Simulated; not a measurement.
**Molecular dynamics, with input and output: BNH7F (part 1 of 4)**

The run: molecular dynamics of BNH7F. Method and program: UHF/def2-SVP.

It belongs to a series of runs on one base structure; here: dynamics from the start.

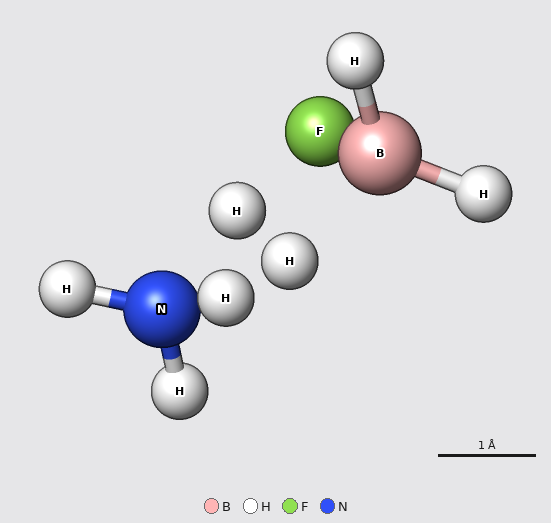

Fig. 1: The starting structure (ball-and-stick view, seen at a tilt).

Input
```yaml
crystal:
  periodic: [false, false, false]
  atoms:
    - { symbol: B, position_ang: [-1.2122, -0.0627, -0.994] }
    - { symbol: H, position_ang: [-0.1426, -1.0338, -0.5501] }
    - { symbol: H, position_ang: [-2.2354, -0.3742, -0.5313] }
    - { symbol: H, position_ang: [-1.0617, 0.21, -2.1173] }
    - { symbol: H, position_ang: [0.2949, 0.8808, 0.5488] }
    - { symbol: F, position_ang: [-0.6544, 1.2443, -0.101] }
    - { symbol: H, position_ang: [0.5505, -0.8032, 0.1113] }
    - { symbol: "N", position_ang: [1.2001, -0.0051, 0.9708] }
    - { symbol: H, position_ang: [2.152, 0.2092, 0.7241] }
    - { symbol: H, position_ang: [1.1088, -0.2654, 1.9386] }
magnetization:
  spin_polarized: true
basis:
  gaussian: { orbitals: def2-SVP }
hamiltonian:
  xc: hf
md:
  timestep: 0.5
  n_steps: 150
  ensemble: nve
  temperature: 300.0
  initial_velocities: maxwell_boltzmann
  seed: 704475
```

Run on 1 thread of Arm Neoverse V2, 24 GiB of memory available, shared host.

Run as:
```bash
dft run input.yaml --threads 1 --pin off --max-ram 2048MiB --backend cpu --events-out ev --progress --plain --runs-dir out
```

The program's output
```
Engine: dft, aarch64-unknown-linux-gnu
Functional definition: HF
  exchange = exact_x
  correlation = 0
855 factors; integrals over basis functions are off by at most 5.1e-4 eV
mean field evaluation 1: about -4961.4336 eV, gradient 2.1e1 eV
mean field evaluation 2: about -4961.4353 eV, gradient 2.1e1 eV
mean field evaluation 4: about -4963.4257 eV, gradient 1.9e0 eV
mean field evaluation 8: about -4963.4514 eV, gradient 1.1e-2 eV
mean field -4963.45137679 eV, -182.4034737489 hartree, gradient 2.6e-5 eV, S^2 0.000000; 0 other end points of the search recorded, 0 dependent functions left out
the calculation of the forces begins
reference -4963.45137679 eV, -182.4034737489 hartree; 14, 14 occupied and 63, 63 virtual orbitals, 855 factors
md step     0: t =     0.00 fs  T =   300.0 K  F+E_penalty+E_count = -4963.45137679 eV  E_kin = 0.310224 eV  conserved = -4963.14115279 eV  (34 SCF iters)
these checks for a lower state are left out or cut short: starts, cluster_reference, orbital_swaps, neighbouring_geometries, increment
855 factors; integrals over basis functions are off by at most 4.8e-4 eV
mean field -4963.51493173 eV, -182.4058093497 hartree, gradient 3.5e-5 eV, S^2 0.000000; 0 other end points of the search recorded, 0 dependent functions left out
the calculation of the forces begins
reference -4963.51493173 eV, -182.4058093497 hartree; 14, 14 occupied and 63, 63 virtual orbitals, 855 factors
md step     1: t =     0.50 fs  T =   361.5 K  F+E_penalty+E_count = -4963.51493173 eV  E_kin = 0.373779 eV  conserved = -4963.14115237 eV  (25 SCF iters)
[... from here on the SCF iterations and repeated set-up lines of each step are left out, up to the last step ...]
md step     2: t =     1.00 fs  T =   476.6 K  F+E_penalty+E_count = -4963.63396499 eV  E_kin = 0.492812 eV  conserved = -4963.14115279 eV  (27 SCF iters)
md step     3: t =     1.50 fs  T =   645.1 K  F+E_penalty+E_count = -4963.80838169 eV  E_kin = 0.667092 eV  conserved = -4963.14128953 eV  (27 SCF iters)
md step     4: t =     2.00 fs  T =   864.3 K  F+E_penalty+E_count = -4964.03575834 eV  E_kin = 0.893730 eV  conserved = -4963.14202835 eV  (26 SCF iters)
md step     5: t =     2.50 fs  T =  1122.4 K  F+E_penalty+E_count = -4964.30482432 eV  E_kin = 1.160623 eV  conserved = -4963.14420100 eV  (26 SCF iters)
md step     6: t =     3.00 fs  T =  1388.3 K  F+E_penalty+E_count = -4964.58437069 eV  E_kin = 1.435567 eV  conserved = -4963.14880355 eV  (26 SCF iters)
md step     7: t =     3.50 fs  T =  1600.5 K  F+E_penalty+E_count = -4964.81121212 eV  E_kin = 1.655066 eV  conserved = -4963.15614566 eV  (25 SCF iters)
md step     8: t =     4.00 fs  T =  1670.4 K  F+E_penalty+E_count = -4964.89097592 eV  E_kin = 1.727333 eV  conserved = -4963.16364295 eV  (34 SCF iters)
md step     9: t =     4.50 fs  T =  1528.0 K  F+E_penalty+E_count = -4964.74352608 eV  E_kin = 1.580077 eV  conserved = -4963.16344902 eV  (34 SCF iters)
md step    10: t =     5.00 fs  T =  1225.0 K  F+E_penalty+E_count = -4964.41546327 eV  E_kin = 1.266761 eV  conserved = -4963.14870198 eV  (34 SCF iters)
md step    11: t =     5.50 fs  T =   983.2 K  F+E_penalty+E_count = -4964.14972123 eV  E_kin = 1.016687 eV  conserved = -4963.13303465 eV  (36 SCF iters)
md step    12: t =     6.00 fs  T =  1001.8 K  F+E_penalty+E_count = -4964.17504169 eV  E_kin = 1.035954 eV  conserved = -4963.13908730 eV  (36 SCF iters)
md step    13: t =     6.50 fs  T =  1217.6 K  F+E_penalty+E_count = -4964.41449959 eV  E_kin = 1.259053 eV  conserved = -4963.15544678 eV  (36 SCF iters)
md step    14: t =     7.00 fs  T =  1414.9 K  F+E_penalty+E_count = -4964.62498646 eV  E_kin = 1.463152 eV  conserved = -4963.16183479 eV  (35 SCF iters)
md step    15: t =     7.50 fs  T =  1471.1 K  F+E_penalty+E_count = -4964.68002413 eV  E_kin = 1.521236 eV  conserved = -4963.15878847 eV  (35 SCF iters)
md step    16: t =     8.00 fs  T =  1394.3 K  F+E_penalty+E_count = -4964.59487637 eV  E_kin = 1.441835 eV  conserved = -4963.15304133 eV  (36 SCF iters)
md step    17: t =     8.50 fs  T =  1246.9 K  F+E_penalty+E_count = -4964.43761311 eV  E_kin = 1.289351 eV  conserved = -4963.14826208 eV  (34 SCF iters)
md step    18: t =     9.00 fs  T =  1088.0 K  F+E_penalty+E_count = -4964.27059239 eV  E_kin = 1.125077 eV  conserved = -4963.14551530 eV  (35 SCF iters)
md step    19: t =     9.50 fs  T =   953.8 K  F+E_penalty+E_count = -4964.13067518 eV  E_kin = 0.986344 eV  conserved = -4963.14433088 eV  (36 SCF iters)
md step    20: t =    10.00 fs  T =   860.1 K  F+E_penalty+E_count = -4964.03319048 eV  E_kin = 0.889421 eV  conserved = -4963.14376946 eV  (37 SCF iters)
md step    21: t =    10.50 fs  T =   813.1 K  F+E_penalty+E_count = -4963.98410864 eV  E_kin = 0.840838 eV  conserved = -4963.14327054 eV  (39 SCF iters)
md step    22: t =    11.00 fs  T =   817.4 K  F+E_penalty+E_count = -4963.98805011 eV  E_kin = 0.845244 eV  conserved = -4963.14280617 eV  (37 SCF iters)
md step    23: t =    11.50 fs  T =   876.5 K  F+E_penalty+E_count = -4964.04901589 eV  E_kin = 0.906348 eV  conserved = -4963.14266819 eV  (38 SCF iters)
md step    24: t =    12.00 fs  T =   989.2 K  F+E_penalty+E_count = -4964.16628766 eV  E_kin = 1.022951 eV  conserved = -4963.14333679 eV  (38 SCF iters)
md step    25: t =    12.50 fs  T =  1143.0 K  F+E_penalty+E_count = -4964.32747030 eV  E_kin = 1.181984 eV  conserved = -4963.14548633 eV  (35 SCF iters)
md step    26: t =    13.00 fs  T =  1304.9 K  F+E_penalty+E_count = -4964.49922722 eV  E_kin = 1.349381 eV  conserved = -4963.14984635 eV  (35 SCF iters)
md step    27: t =    13.50 fs  T =  1414.5 K  F+E_penalty+E_count = -4964.61905045 eV  E_kin = 1.462747 eV  conserved = -4963.15630360 eV  (35 SCF iters)
md step    28: t =    14.00 fs  T =  1394.0 K  F+E_penalty+E_count = -4964.60304048 eV  E_kin = 1.441503 eV  conserved = -4963.16153703 eV  (36 SCF iters)
md step    29: t =    14.50 fs  T =  1203.9 K  F+E_penalty+E_count = -4964.40237870 eV  E_kin = 1.244926 eV  conserved = -4963.15745251 eV  (36 SCF iters)
md step    30: t =    15.00 fs  T =   941.4 K  F+E_penalty+E_count = -4964.11445547 eV  E_kin = 0.973489 eV  conserved = -4963.14096620 eV  (37 SCF iters)
md step    31: t =    15.50 fs  T =   834.0 K  F+E_penalty+E_count = -4963.99392830 eV  E_kin = 0.862378 eV  conserved = -4963.13155032 eV  (36 SCF iters)
md step    32: t =    16.00 fs  T =   994.7 K  F+E_penalty+E_count = -4964.17375250 eV  E_kin = 1.028646 eV  conserved = -4963.14510649 eV  (37 SCF iters)
md step    33: t =    16.50 fs  T =  1261.6 K  F+E_penalty+E_count = -4964.46532525 eV  E_kin = 1.304609 eV  conserved = -4963.16071672 eV  (35 SCF iters)
md step    34: t =    17.00 fs  T =  1415.6 K  F+E_penalty+E_count = -4964.62535263 eV  E_kin = 1.463890 eV  conserved = -4963.16146303 eV  (35 SCF iters)
md step    35: t =    17.50 fs  T =  1404.4 K  F+E_penalty+E_count = -4964.60586273 eV  E_kin = 1.452308 eV  conserved = -4963.15355457 eV  (34 SCF iters)
md step    36: t =    18.00 fs  T =  1305.1 K  F+E_penalty+E_count = -4964.49615355 eV  E_kin = 1.349597 eV  conserved = -4963.14655669 eV  (35 SCF iters)
md step    37: t =    18.50 fs  T =  1203.4 K  F+E_penalty+E_count = -4964.38821815 eV  E_kin = 1.244410 eV  conserved = -4963.14380784 eV  (35 SCF iters)
md step    38: t =    19.00 fs  T =  1137.2 K  F+E_penalty+E_count = -4964.31998400 eV  E_kin = 1.175942 eV  conserved = -4963.14404230 eV  (36 SCF iters)
md step    39: t =    19.50 fs  T =  1104.3 K  F+E_penalty+E_count = -4964.28699386 eV  E_kin = 1.141929 eV  conserved = -4963.14506514 eV  (37 SCF iters)
md step    40: t =    20.00 fs  T =  1089.4 K  F+E_penalty+E_count = -4964.27218826 eV  E_kin = 1.126520 eV  conserved = -4963.14566820 eV  (37 SCF iters)
md step    41: t =    20.50 fs  T =  1081.8 K  F+E_penalty+E_count = -4964.26427324 eV  E_kin = 1.118660 eV  conserved = -4963.14561342 eV  (38 SCF iters)
md step    42: t =    21.00 fs  T =  1080.4 K  F+E_penalty+E_count = -4964.26232249 eV  E_kin = 1.117244 eV  conserved = -4963.14507878 eV  (39 SCF iters)
md step    43: t =    21.50 fs  T =  1092.0 K  F+E_penalty+E_count = -4964.27362287 eV  E_kin = 1.129264 eV  conserved = -4963.14435845 eV  (41 SCF iters)
md step    44: t =    22.00 fs  T =  1127.0 K  F+E_penalty+E_count = -4964.30921657 eV  E_kin = 1.165377 eV  conserved = -4963.14383939 eV  (26 SCF iters)
md step    45: t =    22.50 fs  T =  1192.9 K  F+E_penalty+E_count = -4964.37773529 eV  E_kin = 1.233594 eV  conserved = -4963.14414108 eV  (25 SCF iters)
md step    46: t =    23.00 fs  T =  1285.7 K  F+E_penalty+E_count = -4964.47585107 eV  E_kin = 1.329557 eV  conserved = -4963.14629406 eV  (35 SCF iters)
md step    47: t =    23.50 fs  T =  1375.2 K  F+E_penalty+E_count = -4964.57364026 eV  E_kin = 1.422064 eV  conserved = -4963.15157646 eV  (34 SCF iters)
md step    48: t =    24.00 fs  T =  1392.1 K  F+E_penalty+E_count = -4964.59947223 eV  E_kin = 1.439539 eV  conserved = -4963.15993350 eV  (32 SCF iters)
md step    49: t =    24.50 fs  T =  1242.8 K  F+E_penalty+E_count = -4964.45082661 eV  E_kin = 1.285163 eV  conserved = -4963.16566320 eV  (33 SCF iters)
md step    50: t =    25.00 fs  T =   903.1 K  F+E_penalty+E_count = -4964.08941642 eV  E_kin = 0.933899 eV  conserved = -4963.15551754 eV  (32 SCF iters)
md step    51: t =    25.50 fs  T =   563.7 K  F+E_penalty+E_count = -4963.71323644 eV  E_kin = 0.582919 eV  conserved = -4963.13031711 eV  (33 SCF iters)
md step    52: t =    26.00 fs  T =   542.2 K  F+E_penalty+E_count = -4963.68798284 eV  E_kin = 0.560653 eV  conserved = -4963.12732990 eV  (34 SCF iters)
md step    53: t =    26.50 fs  T =   869.6 K  F+E_penalty+E_count = -4964.05226183 eV  E_kin = 0.899285 eV  conserved = -4963.15297728 eV  (33 SCF iters)
md step    54: t =    27.00 fs  T =  1232.9 K  F+E_penalty+E_count = -4964.44243666 eV  E_kin = 1.274866 eV  conserved = -4963.16757095 eV  (32 SCF iters)
md step    55: t =    27.50 fs  T =  1393.4 K  F+E_penalty+E_count = -4964.60394845 eV  E_kin = 1.440877 eV  conserved = -4963.16307101 eV  (33 SCF iters)
md step    56: t =    28.00 fs  T =  1354.6 K  F+E_penalty+E_count = -4964.55448407 eV  E_kin = 1.400753 eV  conserved = -4963.15373113 eV  (35 SCF iters)
md step    57: t =    28.50 fs  T =  1219.5 K  F+E_penalty+E_count = -4964.40851663 eV  E_kin = 1.261030 eV  conserved = -4963.14748673 eV  (37 SCF iters)
md step    58: t =    29.00 fs  T =  1070.8 K  F+E_penalty+E_count = -4964.25201689 eV  E_kin = 1.107257 eV  conserved = -4963.14476037 eV  (35 SCF iters)
md step    59: t =    29.50 fs  T =   948.6 K  F+E_penalty+E_count = -4964.12464803 eV  E_kin = 0.980914 eV  conserved = -4963.14373449 eV  (38 SCF iters)
md step    60: t =    30.00 fs  T =   869.0 K  F+E_penalty+E_count = -4964.04172573 eV  E_kin = 0.898660 eV  conserved = -4963.14306587 eV  (41 SCF iters)
md step    61: t =    30.50 fs  T =   842.1 K  F+E_penalty+E_count = -4964.01318304 eV  E_kin = 0.870815 eV  conserved = -4963.14236798 eV  (27 SCF iters)
md step    62: t =    31.00 fs  T =   877.7 K  F+E_penalty+E_count = -4964.04948034 eV  E_kin = 0.907627 eV  conserved = -4963.14185296 eV  (27 SCF iters)
md step    63: t =    31.50 fs  T =   983.0 K  F+E_penalty+E_count = -4964.15848375 eV  E_kin = 1.016522 eV  conserved = -4963.14196165 eV  (39 SCF iters)
md step    64: t =    32.00 fs  T =  1156.0 K  F+E_penalty+E_count = -4964.33865880 eV  E_kin = 1.195427 eV  conserved = -4963.14323178 eV  (37 SCF iters)
md step    65: t =    32.50 fs  T =  1377.6 K  F+E_penalty+E_count = -4964.57091381 eV  E_kin = 1.424579 eV  conserved = -4963.14633486 eV  (39 SCF iters)
md step    66: t =    33.00 fs  T =  1602.6 K  F+E_penalty+E_count = -4964.80923098 eV  E_kin = 1.657205 eV  conserved = -4963.15202645 eV  (35 SCF iters)
md step    67: t =    33.50 fs  T =  1752.4 K  F+E_penalty+E_count = -4964.97234176 eV  E_kin = 1.812078 eV  conserved = -4963.16026388 eV  (34 SCF iters)
md step    68: t =    34.00 fs  T =  1726.3 K  F+E_penalty+E_count = -4964.95221978 eV  E_kin = 1.785086 eV  conserved = -4963.16713352 eV  (38 SCF iters)
md step    69: t =    34.50 fs  T =  1471.5 K  F+E_penalty+E_count = -4964.68336529 eV  E_kin = 1.521658 eV  conserved = -4963.16170685 eV  (34 SCF iters)
md step    70: t =    35.00 fs  T =  1117.9 K  F+E_penalty+E_count = -4964.29479488 eV  E_kin = 1.155959 eV  conserved = -4963.13883600 eV  (35 SCF iters)
md step    71: t =    35.50 fs  T =   975.1 K  F+E_penalty+E_count = -4964.13472411 eV  E_kin = 1.008353 eV  conserved = -4963.12637160 eV  (35 SCF iters)
md step    72: t =    36.00 fs  T =  1190.7 K  F+E_penalty+E_count = -4964.37623414 eV  E_kin = 1.231300 eV  conserved = -4963.14493410 eV  (34 SCF iters)
md step    73: t =    36.50 fs  T =  1546.0 K  F+E_penalty+E_count = -4964.76205978 eV  E_kin = 1.598690 eV  conserved = -4963.16337028 eV  (34 SCF iters)
md step    74: t =    37.00 fs  T =  1770.7 K  F+E_penalty+E_count = -4964.99526777 eV  E_kin = 1.831047 eV  conserved = -4963.16422054 eV  (33 SCF iters)
md step    75: t =    37.50 fs  T =  1794.3 K  F+E_penalty+E_count = -4965.01330235 eV  E_kin = 1.855405 eV  conserved = -4963.15789749 eV  (33 SCF iters)
md step    76: t =    38.00 fs  T =  1670.1 K  F+E_penalty+E_count = -4964.87967742 eV  E_kin = 1.726982 eV  conserved = -4963.15269564 eV  (34 SCF iters)
md step    77: t =    38.50 fs  T =  1461.8 K  F+E_penalty+E_count = -4964.66090635 eV  E_kin = 1.511609 eV  conserved = -4963.14929751 eV  (35 SCF iters)
md step    78: t =    39.00 fs  T =  1216.9 K  F+E_penalty+E_count = -4964.40472515 eV  E_kin = 1.258399 eV  conserved = -4963.14632595 eV  (26 SCF iters)
md step    79: t =    39.50 fs  T =   978.4 K  F+E_penalty+E_count = -4964.15493354 eV  E_kin = 1.011695 eV  conserved = -4963.14323853 eV  (26 SCF iters)
md step    80: t =    40.00 fs  T =   790.8 K  F+E_penalty+E_count = -4963.95811917 eV  E_kin = 0.817738 eV  conserved = -4963.14038109 eV  (26 SCF iters)
md step    81: t =    40.50 fs  T =   695.9 K  F+E_penalty+E_count = -4963.85798720 eV  E_kin = 0.719590 eV  conserved = -4963.13839768 eV  (26 SCF iters)
md step    82: t =    41.00 fs  T =   722.5 K  F+E_penalty+E_count = -4963.88503690 eV  E_kin = 0.747149 eV  conserved = -4963.13788805 eV  (26 SCF iters)
md step    83: t =    41.50 fs  T =   877.6 K  F+E_penalty+E_count = -4964.04687079 eV  E_kin = 0.907490 eV  conserved = -4963.13938051 eV  (25 SCF iters)
md step    84: t =    42.00 fs  T =  1137.9 K  F+E_penalty+E_count = -4964.32008967 eV  E_kin = 1.176645 eV  conserved = -4963.14344466 eV  (25 SCF iters)
md step    85: t =    42.50 fs  T =  1442.7 K  F+E_penalty+E_count = -4964.64254930 eV  E_kin = 1.491844 eV  conserved = -4963.15070510 eV  (24 SCF iters)
md step    86: t =    43.00 fs  T =  1689.0 K  F+E_penalty+E_count = -4964.90745496 eV  E_kin = 1.746567 eV  conserved = -4963.16088846 eV  (24 SCF iters)
md step    87: t =    43.50 fs  T =  1746.6 K  F+E_penalty+E_count = -4964.97581927 eV  E_kin = 1.806119 eV  conserved = -4963.16970016 eV  (33 SCF iters)
md step    88: t =    44.00 fs  T =  1533.1 K  F+E_penalty+E_count = -4964.75134116 eV  E_kin = 1.585375 eV  conserved = -4963.16596660 eV  (34 SCF iters)
md step    89: t =    44.50 fs  T =  1153.1 K  F+E_penalty+E_count = -4964.33646843 eV  E_kin = 1.192376 eV  conserved = -4963.14409210 eV  (34 SCF iters)
md step    90: t =    45.00 fs  T =   907.6 K  F+E_penalty+E_count = -4964.06789073 eV  E_kin = 0.938535 eV  conserved = -4963.12935526 eV  (34 SCF iters)
md step    91: t =    45.50 fs  T =   982.1 K  F+E_penalty+E_count = -4964.15770080 eV  E_kin = 1.015610 eV  conserved = -4963.14209068 eV  (34 SCF iters)
md step    92: t =    46.00 fs  T =  1237.0 K  F+E_penalty+E_count = -4964.43618797 eV  E_kin = 1.279149 eV  conserved = -4963.15703848 eV  (34 SCF iters)
md step    93: t =    46.50 fs  T =  1454.2 K  F+E_penalty+E_count = -4964.66320946 eV  E_kin = 1.503802 eV  conserved = -4963.15940723 eV  (38 SCF iters)
md step    94: t =    47.00 fs  T =  1550.5 K  F+E_penalty+E_count = -4964.76023736 eV  E_kin = 1.603351 eV  conserved = -4963.15688649 eV  (34 SCF iters)
```

Run time: the run behind this (10 atoms in its input) took 2.4 min (wall time) on one thread of Arm Neoverse V2. The machine was shared with other jobs. The program was a development build.
